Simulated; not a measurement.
## The honeycomb SiC monolayer between two gates

Aim: charge, voltage and capacitance of the honeycomb SiC monolayer in a field-effect set-up.

Method: plane-wave DFT, PBE-D3(BJ), built-in PAW, in the first sound run; inputs show where later runs differ.

### Step 1. The starting structure

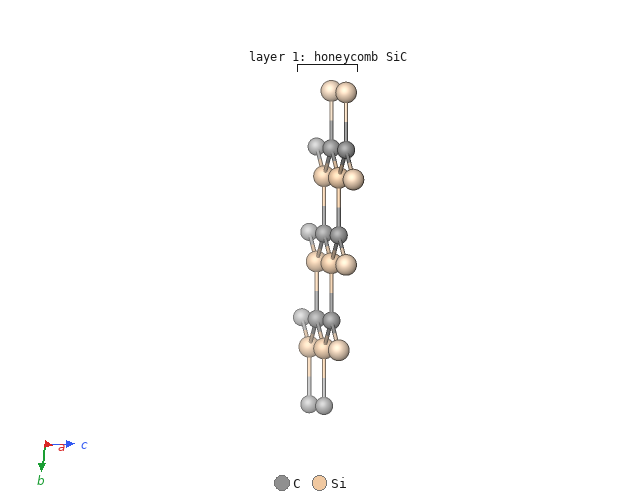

The cell as given, from the side, with the c axis across the page (carbon grey, silicon light orange). 2×3×1 cells are drawn. Some periodic images of atoms are drawn too.

The cell holds 2 atoms: 1 C and 1 Si. Cell: a = 3.100 Å, b = 3.100 Å, c = 31.000 Å, α = 90.0°, β = 90.0°, γ = 120.0°. Vacuum lies along c.

### Step 2. Relaxing the slab

The starting cell is a guess, so the in-plane lattice and the atoms are relaxed first, with the slab cut off from its images along the normal.

File input.yaml:

```yaml
crystal:
  lattice:
    - [3.1, 0.0, 0.0]
    - [-1.55, 2.6846787517, 0.0]
    - [0.0, 0.0, 31.0]
  atoms:
    - { symbol: C, position: [0.6666666667, 0.3333333333, 0.5] }
    - { symbol: Si, position: [0.3333333333, 0.6666666667, 0.5] }
  periodic: [true, true, false]
kpoints:
  mp_grid: { grid: [12, 12, 1] }
hamiltonian:
  xc: pbe
  dispersion: d3bj
scf:
  occupations: { method: fermi_dirac, width: 0.05 }
  convergence: { dr2_threshold: 1.0e-09 }
relax:
  f_tol: 0.004
  max_steps: 90
  cell: {}
output:
  write_potential: true
  write_density: true
  volumetric_format: npy
```

The run is started by

```
$ dft run input.yaml --threads 4 --pin off --max-ram 8192MiB --backend cpu --events-out ev --progress --plain --runs-dir out
```

Numbers of over 12 decimals in the logs are rounded to 6 here.

The program printed:

```text
Warning: relax.cell: scf.convergence.dr2_threshold = 1e-9 eV is looser than the 2e-10 eV advised for a relaxation that steers and ends on the stress (1e-10 eV for each atom of the cell: 2). What an SCF threshold leaves in a stress goes as its square root, and in the free energy as the threshold itself, and one threshold admits the most on a small cell: [figures from the program's tests cut] Set scf.convergence.dr2_threshold to 2e-10 eV or tighter. The threshold is an SCF's pass mark: one that does not reach it within its budget of iterations ends unconverged, or closes short of it on a stop that the run arms, and scf.convergence.dr2_threshold's page says what that costs each kind of run
Engine: dft, aarch64-unknown-linux-gnu
Pseudopotentials: kind: paw
Pseudopotential: C, paw, valence charge 4, recommended cutoff 420 eV (normal), C.paw
Pseudopotential: Si, paw, valence charge 4, recommended cutoff 420 eV (normal), Si.paw
Functional definition: PBE
  parameter kappa = 0.804
  parameter beta = 0.066725
  exchange = pbe_x(kappa = kappa, mu = beta*pi^2/3)
  correlation = pbe_c(beta = beta)
Crystal: 2 atoms, lattice volume = 257.998 Å³
Basis set: ecut = 420 eV, 4999 PW (Γ), exchange–correlation on 48×48×432 points (8 copies of the dense FFT grid, shifted against one another)
Bands: 8, of which v1, the nominal top of the filled ones, is band 4 counted from 1 (3 counted from 0)
Symmetry: 12 space group operations
Space group: P-6m2 (ITA 187), of the structure as read, at distance tolerance 6.4e-5 Å
k-points: 19 of 144 (time reversal used)
Non-local potential: C, projectors of the file, l = 0: 2, l = 1: 2, l = 2: 1
Non-local potential: Si, projectors of the file, l = 0: 2, l = 1: 2, l = 2: 2
PAW form: soft (Blöchl's): semilocal exchange-correlation on the pseudo side does not see the compensation charge
PAW one-centre angular grid: C, 110 points (default); XC on 64 Gauss nodes
PAW one-centre angular grid: Si, 110 points (default); XC on 64 Gauss nodes
Initial density: superposition of atomic densities (neutral atoms: chi_scale 0, normalization atom), corrected by the library's trained network
Initial wavefunctions: pseudopotential atomic-orbital guess
Functional: x = pbe(κ = 0.804, μ = 0.219515), c = pbe(β = 0.066725)
SCF iter   1: F=—  HF=-886.394463 eV  |F-HF|=—  |Δ(HF+E_count)|=         —  Δρ=9.68e-4  dr2=2.40e-3  ethr=1.77e-3  ⟨swp⟩=9.9  Hψ=1910  notcnv=0
preconditioner: auto → none  [insulator: Δε(μ)=2.531 eV  Ē_g=11.337 eV  σ=0.050 eV  W_gap=1.00  n_scr=14 (ndim 8)  ℏωp=6.5 eV  f_vac=0.833  D(μ)=0.00/eV (n_scr^D=0)  ε∞_Penn≈1.3]
SCF iter   2: F=—  HF=-886.395308 eV  |F-HF|=—  |Δ(HF+E_count)|=   8.46e-4  Δρ=4.47e-4  dr2=5.79e-4  ethr=3.00e-5  ⟨swp⟩=3.2  Hψ=503  notcnv=0
SCF iter   3: F=—  HF=-886.395815 eV  |F-HF|=—  |Δ(HF+E_count)|=   5.06e-4  Δρ=3.23e-4  dr2=3.10e-4  ethr=7.24e-6  ⟨swp⟩=2.4  Hψ=305  notcnv=0
SCF iter   4: F=—  HF=-886.395792 eV  |F-HF|=—  |Δ(HF+E_count)|=   2.30e-5  Δρ=6.49e-5  dr2=7.90e-6  ethr=3.87e-6  ⟨swp⟩=3.4  Hψ=333  notcnv=0
SCF iter   5: F=—  HF=-886.395839 eV  |F-HF|=—  |Δ(HF+E_count)|=   4.71e-5  Δρ=1.63e-5  dr2=5.44e-7  ethr=9.87e-8  ⟨swp⟩=2.5  Hψ=287  notcnv=0
SCF iter   6: F=—  HF=-886.395859 eV  |F-HF|=—  |Δ(HF+E_count)|=   1.99e-5  Δρ=2.22e-6  dr2=1.38e-8  ethr=6.80e-9  ⟨swp⟩=3.1  Hψ=282  notcnv=0
SCF iter   7: F=—  HF=-886.395859 eV  |F-HF|=—  |Δ(HF+E_count)|=   1.49e-8  Δρ=5.38e-7  dr2=1.09e-9  ethr=1.72e-10  ⟨swp⟩=3.0  Hψ=265  notcnv=0
SCF iter   8: F=-886.395859 eV  HF=-886.395859 eV  |F-HF|=1.61e-11  |Δ(HF+E_count)|=   1.02e-9  Δρ=8.92e-8  dr2=3.17e-11  ethr=1.25e-11  ⟨swp⟩=10.1  Hψ=894  notcnv=0
SCF 1 converged in 8 iterations: F = -886.395859 eV  dr2 = 3.17e-11
  greatest PAW one-centre occupation: 0.651 electrons in one spin orbital (limit 2), on the C atom at site 0 (counted from 0), in its partial waves of l = 0
relax step   1: F+E_penalty+E_count = -886.39585887 eV  Δ(F+E_penalty+E_count) = +0.000e0 eV  max|allowed force component| = 3.701e-16 eV/Å  Δτ_max = 0.0000 Å  P = -0.641 N/m  Ω = 257.998 Å³  fix = [c, alpha, beta]  reactions: c -0.000 N/m  (8 SCF iters, accepted)
Crystal: 2 atoms, lattice volume = 257.340 Å³
Basis set: ecut = 420 eV, 4975 PW (Γ), exchange–correlation on 48×48×432 points (8 copies of the dense FFT grid, shifted against one another)
Initial density: handed on by an earlier stage of this run
Initial wavefunctions: those handed on with the density
iter 1 solved again at ethr=4.09e-6 eV; its pass at ethr=3.10e-3 eV (dr2=3.27e-4 eV) is discarded
SCF iter   1: F=—  HF=-886.396655 eV  |F-HF|=—  |Δ(HF+E_count)|=         —  Δρ=2.92e-4  dr2=3.27e-4  ethr=4.09e-6  ⟨swp⟩=1.6  Hψ=1226  notcnv=0
preconditioner: auto → none  [insulator: Δε(μ)=2.557 eV  Ē_g=11.353 eV  σ=0.050 eV  W_gap=1.00  n_scr=14 (ndim 8)  ℏωp=6.5 eV  f_vac=0.832  D(μ)=0.00/eV (n_scr^D=0)  ε∞_Penn≈1.3]
SCF iter   2: F=—  HF=-886.396568 eV  |F-HF|=—  |Δ(HF+E_count)|=   8.68e-5  Δρ=1.32e-4  dr2=4.56e-5  ethr=4.09e-6  ⟨swp⟩=2.1  Hψ=242  notcnv=0
SCF iter   3: F=—  HF=-886.396585 eV  |F-HF|=—  |Δ(HF+E_count)|=   1.63e-5  Δρ=2.95e-5  dr2=1.62e-6  ethr=5.71e-7  ⟨swp⟩=2.8  Hψ=261  notcnv=0
SCF iter   4: F=—  HF=-886.396586 eV  |F-HF|=—  |Δ(HF+E_count)|=   1.32e-6  Δρ=5.95e-6  dr2=4.37e-8  ethr=2.02e-8  ⟨swp⟩=2.8  Hψ=261  notcnv=0
SCF iter   5: F=—  HF=-886.396605 eV  |F-HF|=—  |Δ(HF+E_count)|=   1.92e-5  Δρ=1.30e-6  dr2=5.63e-9  ethr=5.47e-10  ⟨swp⟩=3.1  Hψ=278  notcnv=0
SCF iter   6: F=-886.396605 eV  HF=-886.396605 eV  |F-HF|=5.25e-11  |Δ(HF+E_count)|=   1.21e-9  Δρ=1.88e-7  dr2=9.53e-11  ethr=1.25e-11  ⟨swp⟩=10.8  Hψ=947  notcnv=0
SCF 2 converged in 6 iterations: F = -886.396605 eV  dr2 = 9.53e-11
  greatest PAW one-centre occupation: 0.652 electrons in one spin orbital (limit 2), on the C atom at site 0 (counted from 0), in its partial waves of l = 0
relax step   2: F+E_penalty+E_count = -886.39660522 eV  Δ(F+E_penalty+E_count) = -7.463e-4 eV  max|allowed force component| = 8.512e-16 eV/Å  Δτ_max = 0.0000 Å  P = -0.352 N/m  Ω = 257.340 Å³  energy of the carried Pulay correction = +8.855e-5 eV  fix = [c, alpha, beta]  reactions: c -0.000 N/m  (6 SCF iters, accepted)
Crystal: 2 atoms, lattice volume = 256.542 Å³
iter 1 solved again at ethr=6.06e-6 eV; its pass at ethr=3.10e-3 eV (dr2=4.85e-4 eV) is discarded
SCF iter   1: F=—  HF=-886.397093 eV  |F-HF|=—  |Δ(HF+E_count)|=         —  Δρ=3.56e-4  dr2=4.84e-4  ethr=6.06e-6  ⟨swp⟩=1.6  Hψ=1233  notcnv=0
preconditioner: auto → none  [insulator: Δε(μ)=2.569 eV  Ē_g=11.374 eV  σ=0.050 eV  W_gap=1.00  n_scr=14 (ndim 8)  ℏωp=6.6 eV  f_vac=0.832  D(μ)=0.00/eV (n_scr^D=0)  ε∞_Penn≈1.3]
SCF iter   2: F=—  HF=-886.396963 eV  |F-HF|=—  |Δ(HF+E_count)|=   1.31e-4  Δρ=1.61e-4  dr2=6.67e-5  ethr=6.05e-6  ⟨swp⟩=2.1  Hψ=247  notcnv=0
SCF iter   3: F=—  HF=-886.396974 eV  |F-HF|=—  |Δ(HF+E_count)|=   1.13e-5  Δρ=3.61e-5  dr2=2.45e-6  ethr=8.34e-7  ⟨swp⟩=2.8  Hψ=266  notcnv=0
SCF iter   4: F=—  HF=-886.396973 eV  |F-HF|=—  |Δ(HF+E_count)|=   1.16e-6  Δρ=7.67e-6  dr2=7.57e-8  ethr=3.06e-8  ⟨swp⟩=2.6  Hψ=258  notcnv=0
SCF iter   5: F=—  HF=-886.396993 eV  |F-HF|=—  |Δ(HF+E_count)|=   2.00e-5  Δρ=1.65e-6  dr2=9.12e-9  ethr=9.46e-10  ⟨swp⟩=3.1  Hψ=275  notcnv=0
SCF iter   6: F=-886.396993 eV  HF=-886.396993 eV  |F-HF|=1.01e-10  |Δ(HF+E_count)|=   1.91e-9  Δρ=2.69e-7  dr2=2.05e-10  ethr=1.25e-11  ⟨swp⟩=9.1  Hψ=1066  notcnv=0
SCF 3 converged in 6 iterations: F = -886.396993 eV  dr2 = 2.05e-10
relax step   3: F+E_penalty+E_count = -886.39699269 eV  Δ(F+E_penalty+E_count) = -3.875e-4 eV  max|allowed force component| = 3.793e-16 eV/Å  Δτ_max = 0.0000 Å  P = +0.005 N/m  Ω = 256.542 Å³  energy of the carried Pulay correction = +1.963e-4 eV  fix = [c, alpha, beta]  reactions: c +0.000 N/m  (6 SCF iters, accepted)
Initial wavefunctions: pseudopotential atomic-orbital guess (no wavefunctions were taken with the density)
iter 1 solved again at ethr=1.72e-6 eV; its pass at ethr=3.10e-3 eV (dr2=1.38e-4 eV) is discarded
SCF iter   1: F=—  HF=-886.396749 eV  |F-HF|=—  |Δ(HF+E_count)|=         —  Δρ=7.43e-6  dr2=2.82e-8  ethr=1.72e-6  ⟨swp⟩=4.6  Hψ=2515  notcnv=0
eigensolver tolerance schedule: the retry pair's looser diagonalisation over-reported the residual by 4881.77 of it (diagonalisation noise at an unbounded share of the residual, at the tolerance the schedule requests for it); recorded, not acted on — ethr = c·dr2/N_el stays at c = 1.0e-1
preconditioner: auto → none  [insulator: Δε(μ)=2.555 eV  Ē_g=11.355 eV  σ=0.050 eV  W_gap=1.00  n_scr=14 (ndim 8)  ℏωp=6.6 eV  f_vac=0.832  D(μ)=0.00/eV (n_scr^D=0)  ε∞_Penn≈1.3]
SCF iter   2: F=—  HF=-886.396803 eV  |F-HF|=—  |Δ(HF+E_count)|=   5.45e-5  Δρ=4.05e-6  dr2=1.45e-8  ethr=3.53e-10  ⟨swp⟩=4.8  Hψ=394  notcnv=0
SCF iter   3: F=—  HF=-886.396803 eV  |F-HF|=—  |Δ(HF+E_count)|=   7.20e-9  Δρ=2.39e-6  dr2=1.83e-9  ethr=1.81e-10  ⟨swp⟩=2.7  Hψ=239  notcnv=0
SCF iter   4: F=-886.396803 eV  HF=-886.396803 eV  |F-HF|=9.54e-11  |Δ(HF+E_count)|=   6.83e-9  Δρ=4.09e-7  dr2=1.48e-10  ethr=1.25e-11  ⟨swp⟩=15.1  Hψ=1370  notcnv=0
SCF 4 converged in 4 iterations: F = -886.396803 eV  dr2 = 1.48e-10
relax step   4: F+E_penalty+E_count = -886.39680343 eV  Δ(F+E_penalty+E_count) = +1.893e-4 eV  max|allowed force component| = 3.886e-16 eV/Å  Δτ_max = 0.0000 Å  P = +0.000 N/m  Ω = 256.542 Å³  fix = [c, alpha, beta]  reactions: c +0.000 N/m  stress off target by 3.51e-4 N/m on what of the cell is left free  SCF on the basis re-selected at this cell (its energy is not comparable with the rows above)  (4 SCF iters)
basis re-selected at this cell: Δ(F+E_penalty+E_count) = +1.893e-4 eV, ΔP = -0.005 N/m vs the last step (what re-selecting the basis moved, of the pressure what is left beyond the Pulay correction that the steps carried, after the strain that the cell walked since its last selection, with what the two solves' SCF thresholds leave and, on support functions, any second-order correction that the steps lacked; it is no m [...]
WARN: The input density's exchange-correlation potential varies sharply where the density is thin. Do not read a vacuum level from v_tot or v_xc, or from such a field of the output density. On a cell that repeats whose density bears no net charge and no dipole along the vacuum's axis use v_es (v_loc + v_h of the components); under efield.dipole_correction with no amplitude use v_es + v_field, which holds any external [...]
SCF converged after 4 iterations
Free energy (F): -886.396803 eV
Harris-Foulkes:  -886.396803 eV  (|F-HF|=9.54e-11)
Internal energy: -886.396803 eV  (E = F + TS)
E sigma→0 (E₀):  -886.396803 eV
Fermi energy:    -3.776952 eV
--- Per-component energies (eV) ---
  E_band       = -85.114726
  E_kinetic    = 131.660880
  E_local      = -5120.934466  (includes V_loc(G=0)·N_el)
  E_nonlocal   = 52.755181
  E_hartree    = 2483.524184
  E_xc         = -103.488037
  E_vxc        = -106.498721  (∫ρ·V_xc dr)
  E_paw        = -612.054510  (= ΣΔE_a)
  E_vpaw       = -9.146202  (= ΣTr[D̂ρ^β])
  E_aug_tail   = 0.000015  (compensation charges beyond the density's cutoff)
  E_ewald      = 2282.383966
  E_disp       = -0.244015  (pairwise vdW)
  E_smearing   = -0.000000  (= −TS)
  E_closure    = -0.000000  (closes the sum)
  Σ components = -886.396803   (vs F -886.396803, Δ=0.00e0)
--- Forces (eV/Å), atoms counted from 1 ---
  atom   1  C      0.00000000     0.00000000     0.00000000
  atom   2  Si     0.00000000    -0.00000000    -0.00000000
  max |Σ_I F_I| component: 2.59e-16 eV/Å
--- 2D stress c σ (N/m, compression-positive) ---
        0.000351       0.000000       0.000000
        0.000000       0.000351      -0.000000
        0.000000      -0.000000       0.000000
  P = ½ c Tr σ = 0.0004 N/m
--- Band table (eV; the first three rows and the last of 19) ---
  k-point 0: bands = ["-18.7339", "-8.8029", "-6.3540", "-6.3540", "-1.9576 (-1.9576°)", "-0.3295 (-0.3308°)", "0.1223", "0.3485"]
  k-point 1: bands = ["-18.6193", "-8.6829", "-6.8551", "-6.4900", "-1.7686 (-1.7686°)", "-0.1975 (-0.1985°)", "0.2750", "0.4890"]
  k-point 2: bands = ["-18.2794", "-8.3266", "-8.0579", "-6.8269", "-1.3290 (-1.3290°)", "0.1738 (0.1732°)", "0.6707", "0.8996"]
  k-point 18: bands = ["-15.1782", "-12.2930", "-10.6938", "-5.0282", "-2.4527", "1.8920", "2.2246", "3.8016"]
  ° read free of the cell's end (the report's vacuum.weakly_bound_levels)
--- Relaxed structure (3 steps of the walk, 3 accepted, 1 SCFs on fresh bases) ---
  F+E_penalty+E_count = -886.39680343 eV   max|allowed force component| = 3.886e-16 eV/Å   (the final SCF, on the basis selected at the relaxed cell)
  cell:  # Å, volume = 256.5417 Å³
    - [3.091240, 0, 0]
    - [-1.545620, 2.677093, 0]
    - [0, 0, 31.0]
  atoms:
    - { symbol: C, position: [0.666667, 0.333333, 0.500000] }
    - { symbol: Si, position: [0.333333, 0.666667, 0.500000] }
```

It took 4.2 s on 4 threads of Arm Neoverse V2, shared host; peak memory 0.48 GiB; 15 s of CPU time.

Relaxation path:

```
step  energy less that of the first step (eV)  largest force component (eV/Å)  volume (Å³)
   1                                   0.0000                          0.0000       258.00
   2                                  -0.0007                          0.0000       257.34
   3                                  -0.0011                          0.0000       256.54
  4*                                  -0.0009                          0.0000       256.54
```

Relaxation steps marked * repeat the geometry before them on a plane-wave basis chosen anew for their cell, so energy and pressure can jump there.

Forces are held to the 12 operations that the run works with; a distortion that breaks them can't arise in this run.

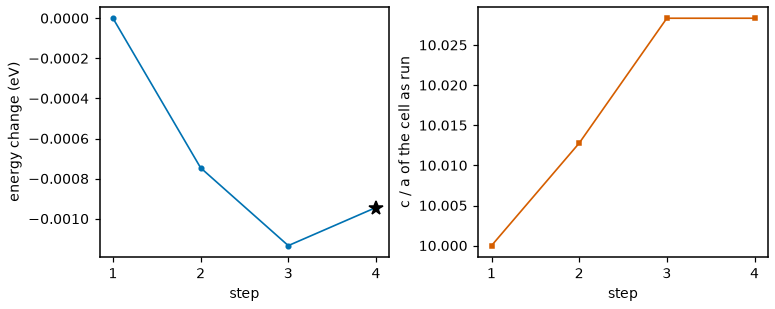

Energy and cell shape along the relaxation. Stars mark steps on a basis chosen anew.

```
cell as run  before  after  change
      a (Å)   3.100  3.091  -0.3 %
      b (Å)   3.100  3.091  -0.3 %
```

Final coordinates:

```xyz
2
Lattice="3.0912 0.0000 0.0000 -1.5456 2.6771 0.0000 0.0000 0.0000 31.0000" Properties=species:S:1:pos:R:3
C     1.5456    0.8924   15.5000
Si    0.0000    1.7847   15.5000
```

Numbers from this step:

* gap on the k-mesh: 2.555 eV

The lattice constant a goes from 3.100 to 3.091 Å.

(Continued in part 2 of 3.)

[Logs are printed without paths, hosts, clocks, repeated set-up lines and the standing remarks that a program may print on its own settings, such as how far it seeks lower states.]

[Hosts, paths, dates, database ids (printed as entryN), source tags and the programs' standing remarks are cut or masked in the printed files.]

[Maps of the electrostatic potential energy from the program leave out the sawtooth potential of an applied field or a dipole correction, so their vacuum need not be flat; planar profiles and work functions include it.]
